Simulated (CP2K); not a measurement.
# IPEA1-xTB run of MoH2O4 (molybdic acid)

What is the vertical ionisation energy of MoH2O4 (molybdic acid) at IPEA1-xTB? Input form: an ASE script.

The calculation is run with CP2K 2026.2.

2 further runs of the same task are left out: 2 set aside as unsound or not needed.

### 1 The system as given

MoH2O4 has 7 atoms, charge 0, and is taken as a singlet. As SMILES, `[O]=[Mo](=[O])([OH])[OH]`. Geometry: a GFN2-xTB relaxation, a rough one for these elements and not checked as a minimum. This is one conformer, not always the lowest.

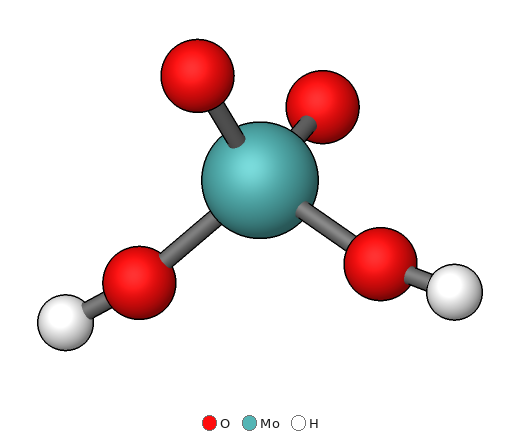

The structure, seen from a chosen angle (oxygen red, molybdenum teal, hydrogen white).

### 2 Energy and forces at IPEA1-xTB

File job.py:

```python
import numpy as np
from ase import Atoms
from ase.calculators.cp2k import CP2K

atoms = Atoms(['O', 'Mo', 'O', 'O', 'O', 'H', 'H'],
              positions=[(-0.178920, -1.889350, -0.117030),
                         (0.102940, -0.308820, 0.233160),
                         (0.867970, -0.183030, 1.682010),
                         (-1.439200, 0.536830, 0.329310),
                         (1.136310, 0.375710, -1.018220),
                         (-2.321150, 0.864200, 0.533560),
                         (1.832050, 0.604470, -1.642800)])
atoms.set_cell([20.2, 18.8, 19.3])
atoms.center()
inp = """
&FORCE_EVAL
  METHOD Quickstep
  &DFT
    CHARGE 0
    MULTIPLICITY 1
    &QS
      METHOD XTB
      EPS_DEFAULT 1.0E-10
      &XTB
        GFN_TYPE TBLITE
        &TBLITE
          METHOD IPEA1
        &END TBLITE
        CHECK_ATOMIC_CHARGES F
      &END XTB
    &END QS
    &POISSON
      PERIODIC NONE
      POISSON_SOLVER ANALYTIC
    &END POISSON
    &SCF
      SCF_GUESS ATOMIC
      EPS_SCF 1.0E-06
      MAX_SCF 150
      ADDED_MOS 2
      &DIAGONALIZATION
        ALGORITHM STANDARD
      &END DIAGONALIZATION
      &MIXING
        METHOD DIRECT_P_MIXING
        ALPHA 0.4
      &END MIXING
      &SMEAR ON
        METHOD FERMI_DIRAC
        ELECTRONIC_TEMPERATURE [K] 300
      &END SMEAR
    &END SCF
    &PRINT
      &MOMENTS
        PERIODIC F
        REFERENCE COM
        MAX_MOMENT 1
      &END MOMENTS
      &MO ON
        ENERGIES T
        OCCUPATION_NUMBERS T
        NDIGITS 6
        &EACH
          QS_SCF 0
        &END EACH
        ADD_LAST NUMERIC
      &END MO
      &HIRSHFELD OFF
      &END HIRSHFELD
    &END PRINT
  &END DFT
  &SUBSYS
  &END SUBSYS
&END FORCE_EVAL
"""
cp2k = CP2K(command="cp2k.psmp -s", label="run", inp=inp, basis_set=None, basis_set_file=None, potential_file=None, pseudo_potential=None, xc=None, cutoff=None, max_scf=None, charge=None, uks=False,
            force_eval_method=None, print_level="LOW", poisson_solver=None, stress_tensor=False)
atoms.calc = cp2k
e = atoms.get_potential_energy()
f = atoms.get_forces()
print(f"energy = {e:.6f} eV")
print("forces (eV/angstrom):")
for s, v in zip(atoms.get_chemical_symbols(), f):
    print(f"{s:2s} {v[0]:10.5f} {v[1]:10.5f} {v[2]:10.5f}")
```

Run with:

```bash
$ OMP_NUM_THREADS=1 python job.py
```

Log:

```text
energy = -608.343790 eV
forces (eV/angstrom):
O    -0.22244   -1.21874   -0.27855
Mo   -0.43001    1.29570   -0.97673
O     0.59220    0.10651    1.11653
O    -0.00134   -0.06009    0.05732
O     0.03486   -0.06298    0.03881
H     0.20657   -0.04303   -0.08030
H    -0.17984   -0.01737    0.12291
```

run.out:

```text
CP2K| version string:                                       CP2K version 2026.2
 CP2K| Input file name                                                   run.inp

 GLOBAL| Basis set file name                                           BASIS_SET
 GLOBAL| Potential file name                                           POTENTIAL
 GLOBAL| Coordinate file name                                      __STD_INPUT__
 GLOBAL| Method name                                                        CP2K
 GLOBAL| Project name                                                        run
 GLOBAL| Run type                                                   ENERGY_FORCE
 GLOBAL| FFT library                                                       FFTW3
 GLOBAL| Diagonalization library                                       ScaLAPACK
 GLOBAL| Global print level                                                  LOW
 GLOBAL| Total number of message passing processes                             1
 GLOBAL| Number of threads for this process                                    1
 GLOBAL| CPU model name                                                  UNKNOWN

 GENERATE|  Preliminary Number of Bonds generated:                             0
 GENERATE|  Achieved consistency in connectivity generation.

 *** WARNING in qs_kind_types.F:2330 :: Information provided in the input ***
 *** file regarding BASIS for KIND <O> will be ignored!                   ***

 *** WARNING in qs_kind_types.F:2330 :: Information provided in the input ***
 *** file regarding BASIS for KIND <Mo> will be ignored!                  ***

 *** WARNING in qs_kind_types.F:2330 :: Information provided in the input ***
 *** file regarding BASIS for KIND <H> will be ignored!                   ***

[... 81 lines left out ...]
  *** SCF run converged in    21 steps ***
[... 2 lines left out ...]
  Repulsive potential energy:                                   0.13651388841563
[... 1 line left out ...]
  Self-consistent dispersion energy:                            0.00000000000000
[... 2 lines left out ...]
  Electronic entropic energy:                                  -0.00000000000000
[... 2 lines left out ...]
  Total energy:                                               -22.35622389766065
[... 2 lines left out ...]
 TB_DIPOLE| Dipole type                                             non-periodic
[... 1 line left out ...]
 TB_DIPOLE| Moment [a.u.]          -0.34708300       1.04399776      -0.78885373
[... 1 line left out ...]
 TB_DIPOLE| Derivative [a.u.]       0.00000000       0.00000000       0.00000000
[... 13 lines left out ...]
 ENERGY| Total FORCE_EVAL ( QS ) energy [hartree]            -22.356223897660648

 -------------------------------------------------------------------------------
 -                                                                             -
 -                                T I M I N G                                  -
 -                                                                             -
 -------------------------------------------------------------------------------
 SUBROUTINE                       CALLS  ASD         SELF TIME        TOTAL TIME
                                MAXIMUM       AVERAGE  MAXIMUM  AVERAGE  MAXIMUM
 CP2K                                 1  1.0    0.093    0.093    0.172    0.172
 qs_forces                            1  2.0    0.000    0.000    0.060    0.060
 qs_energies                          1  3.0    0.000    0.000    0.054    0.054
 scf_env_do_scf                       1  4.0    0.000    0.000    0.048    0.048
 scf_env_do_scf_inner_loop           21  5.0    0.003    0.003    0.048    0.048
 qs_scf_new_mos                      21  6.0    0.000    0.000    0.039    0.039
 cp_dbcsr_plus_fm_fm_t               23  7.9    0.000    0.000    0.022    0.022
 calculate_dm_sparse                 22  7.0    0.000    0.000    0.021    0.021
 dbcsr_multiply_generic              23  8.9    0.001    0.001    0.016    0.016
 read_input                           1  2.0    0.007    0.007    0.010    0.010
 make_m2s                            46  9.9    0.001    0.001    0.008    0.008
 qs_init_subsys                       1  2.0    0.002    0.002    0.008    0.008
 copy_dbcsr_to_fm                    43  7.4    0.000    0.000    0.007    0.007
 eigensolver                         22  7.0    0.001    0.001    0.007    0.007
 dbcsr_complete_redistribute         89  9.2    0.004    0.004    0.007    0.007
 -------------------------------------------------------------------------------

 -------------------------------------------------------------------------------
```

Wall time 1.6 s (1 thread of Arm Neoverse N1, shared host); peak memory 0.14 GiB.

### 3 The doublet cation

File cp2k_ase.py:

```python
import numpy as np
from ase import Atoms
from ase.calculators.cp2k import CP2K

atoms = Atoms(['O', 'Mo', 'O', 'O', 'O', 'H', 'H'],
              positions=[(-0.178920, -1.889350, -0.117030),
                         (0.102940, -0.308820, 0.233160),
                         (0.867970, -0.183030, 1.682010),
                         (-1.439200, 0.536830, 0.329310),
                         (1.136310, 0.375710, -1.018220),
                         (-2.321150, 0.864200, 0.533560),
                         (1.832050, 0.604470, -1.642800)])
atoms.set_cell([20.2, 18.8, 19.3])
atoms.center()
cp2k_input = """
&FORCE_EVAL
 METHOD QS
 &DFT
  CHARGE 1
  MULTIPLICITY 2
  UNRESTRICTED_KOHN_SHAM T
  ! Quickstep
  &QS
   METHOD XTB
   EPS_DEFAULT 1.0E-10
   &XTB
    GFN_TYPE TBLITE
    &TBLITE
     METHOD IPEA1
    &END TBLITE
    CHECK_ATOMIC_CHARGES F
   &END XTB
  &END QS
  ! no periodic images
  &POISSON
   PERIODIC NONE
   POISSON_SOLVER ANALYTIC
  &END POISSON
  ! self-consistent field
  &SCF
   SCF_GUESS ATOMIC
   EPS_SCF 1.0E-06
   MAX_SCF 150
   ADDED_MOS 8
   &DIAGONALIZATION
    ALGORITHM STANDARD
   &END DIAGONALIZATION
   &MIXING
    METHOD DIRECT_P_MIXING
    ALPHA 0.4
   &END MIXING
   &SMEAR ON
    METHOD FERMI_DIRAC
    ELECTRONIC_TEMPERATURE [K] 300
   &END SMEAR
  &END SCF
  ! extra output
  &PRINT
   &MOMENTS
    PERIODIC F
    REFERENCE COM
    MAX_MOMENT 1
   &END MOMENTS
   &MO ON
    ENERGIES T
    OCCUPATION_NUMBERS T
    NDIGITS 6
    &EACH
     QS_SCF 0
    &END EACH
    ADD_LAST NUMERIC
   &END MO
   &HIRSHFELD OFF
   &END HIRSHFELD
  &END PRINT
 &END DFT
 ! atoms, cell and kinds
 &SUBSYS
 &END SUBSYS
&END FORCE_EVAL
"""
calculator = CP2K(command="cp2k.psmp -s", label="calc", inp=cp2k_input, basis_set=None, basis_set_file=None, potential_file=None, pseudo_potential=None, xc=None, cutoff=None, max_scf=None, charge=None, uks=False,
            force_eval_method=None, print_level="LOW", poisson_solver=None, stress_tensor=False)
atoms.calc = calculator
print("E / eV:", round(atoms.get_potential_energy(), 6))
forces = atoms.get_forces()
print(np.array2string(forces, precision=5, suppress_small=True))
print("largest force / (eV/A): %.4f" % np.linalg.norm(forces, axis=1).max())
```

Run with:

```bash
$ OMP_NUM_THREADS=1 python cp2k_ase.py
```

Log:

```text
E / eV: -594.839862
[[-0.27255 -1.73544 -0.31315]
 [-0.89116  2.68403 -2.02551]
 [ 0.82963  0.05925  1.57776]
 [ 0.96158 -0.64663  0.05367]
 [-0.57041 -0.55238  0.85428]
 [ 0.01813  0.09174 -0.09853]
 [-0.07522  0.09943 -0.04852]]
largest force / (eV/A): 3.4786
```

calc.out:

```text
CP2K| version string:                                       CP2K version 2026.2
 CP2K| Input file name                                                  calc.inp

 GLOBAL| Basis set file name                                           BASIS_SET
 GLOBAL| Potential file name                                           POTENTIAL
 GLOBAL| Coordinate file name                                      __STD_INPUT__
 GLOBAL| Method name                                                        CP2K
 GLOBAL| Project name                                                       calc
 GLOBAL| Run type                                                   ENERGY_FORCE
 GLOBAL| FFT library                                                       FFTW3
 GLOBAL| Diagonalization library                                       ScaLAPACK
 GLOBAL| Global print level                                                  LOW
 GLOBAL| Total number of message passing processes                             1
 GLOBAL| Number of threads for this process                                    1
 GLOBAL| CPU model name                                                  UNKNOWN

 GENERATE|  Preliminary Number of Bonds generated:                             0
 GENERATE|  Achieved consistency in connectivity generation.

 *** WARNING in qs_kind_types.F:2330 :: Information provided in the input ***
 *** file regarding BASIS for KIND <O> will be ignored!                   ***

 *** WARNING in qs_kind_types.F:2330 :: Information provided in the input ***
 *** file regarding BASIS for KIND <Mo> will be ignored!                  ***

 *** WARNING in qs_kind_types.F:2330 :: Information provided in the input ***
 *** file regarding BASIS for KIND <H> will be ignored!                   ***

[... 88 lines left out ...]
  *** SCF run converged in    20 steps ***
[... 2 lines left out ...]
  Repulsive potential energy:                                   0.13651388841563
[... 1 line left out ...]
  Self-consistent dispersion energy:                            0.00000000000000
[... 2 lines left out ...]
  Electronic entropic energy:                                  -0.00006468630303
[... 2 lines left out ...]
  Total energy:                                               -21.85996364941288
[... 2 lines left out ...]
 TB_DIPOLE| Dipole type                                             non-periodic
[... 1 line left out ...]
 TB_DIPOLE| Moment [a.u.]          -0.31257781       0.93942421      -0.70977698
[... 1 line left out ...]
 TB_DIPOLE| Derivative [a.u.]       0.00000000       0.00000000       0.00000000
[... 23 lines left out ...]
 ENERGY| Total FORCE_EVAL ( QS ) energy [hartree]            -21.859963649412883

 -------------------------------------------------------------------------------
 -                                                                             -
 -                                T I M I N G                                  -
 -                                                                             -
 -------------------------------------------------------------------------------
 SUBROUTINE                       CALLS  ASD         SELF TIME        TOTAL TIME
                                MAXIMUM       AVERAGE  MAXIMUM  AVERAGE  MAXIMUM
 CP2K                                 1  1.0    0.102    0.102    0.217    0.217
 qs_forces                            1  2.0    0.000    0.000    0.094    0.094
 qs_energies                          1  3.0    0.000    0.000    0.088    0.088
 scf_env_do_scf                       1  4.0    0.000    0.000    0.080    0.080
 scf_env_do_scf_inner_loop           20  5.0    0.003    0.003    0.080    0.080
 qs_scf_new_mos                      20  6.0    0.000    0.000    0.068    0.068
 cp_dbcsr_plus_fm_fm_t               44  7.9    0.001    0.001    0.039    0.039
 calculate_dm_sparse                 42  7.0    0.000    0.000    0.038    0.038
 dbcsr_multiply_generic              44  8.9    0.002    0.002    0.029    0.029
 make_m2s                            88  9.9    0.001    0.001    0.014    0.014
 copy_dbcsr_to_fm                    80  7.5    0.001    0.001    0.013    0.013
 eigensolver                         41  7.0    0.002    0.002    0.012    0.012
 dbcsr_complete_redistribute        167  9.2    0.006    0.006    0.012    0.012
 qs_diis_b_step                      19  7.0    0.001    0.001    0.011    0.011
 read_input                           1  2.0    0.007    0.007    0.011    0.011
 -------------------------------------------------------------------------------

 -------------------------------------------------------------------------------
```

It took 1.6 s on 1 thread of Arm Neoverse N1, shared host; peak memory 0.14 GiB.

### 4 Outcome

Level: IPEA1-xTB.

| quantity | value |
| --- | --- |
| singlet MoH2O4: total energy | -22.35622 Eh |
| singlet MoH2O4: dipole moment (from atomic charges alone) | 3.44 D |
| singlet MoH2O4: HOMO energy | -10.42 eV |
| singlet MoH2O4: LUMO energy | -5.83 eV |
| singlet MoH2O4: HOMO–LUMO gap | 4.58 eV |
| doublet cation: total energy | -21.85996 Eh |
| doublet cation: HOMO energy (highest over α and β) | -16.45 eV |
| doublet cation: LUMO energy (lowest over α and β) | -16.17 eV |
| vertical ionisation energy (to the doublet cation) | 13.504 eV |

What this shows: Removing an electron at fixed nuclei costs 13.50 eV (311 kcal/mol). xTB total energies overstate such differences by several eV unless an empirical shift is taken off; none is applied here. The dipole (singlet MoH2O4) comes from point charges on the atoms alone, without atomic dipoles, so it is partial.
